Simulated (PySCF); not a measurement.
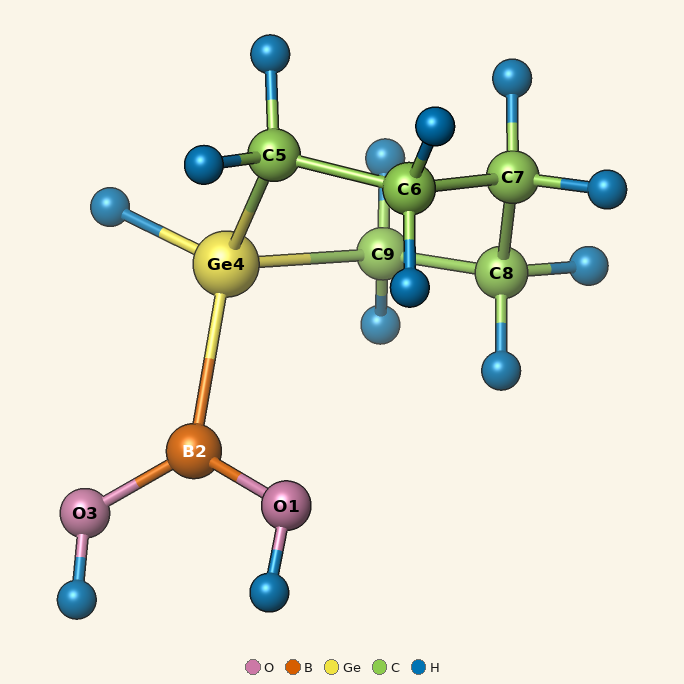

Depth is shown by fading: the farther an atom, the more it takes the colour of the background. The geometry was computed by an optimisation with PBE0-D3(BJ)/def2-SVP. No frequency run is at hand to confirm it as a minimum.

How is the 6-membered ring Ge4–C5–C6–C7–C8–C9 puckered?

Answer. It is a chair (Cremer–Pople θ = 0°, folded into 0 to 90°). The Cremer–Pople amplitude Q is 0.62 Å.

Give the torsion angles round the ring, beginning with the bond from its second to its third atom.

Answer. 57°, −66°, 66°, −57°, 46°, −46°.

Are the substituents other than hydrogen axial or equatorial?

Answer. B2 on Ge4 is axial.

Timing: the PBE0-D3(BJ)/def2-SVP geometry optimisation behind this (22 atoms in its input) took 3.7 min of wall time on one thread of Arm Neoverse V1, with a peak memory of 1 GiB. The host was shared, so the time is rough.
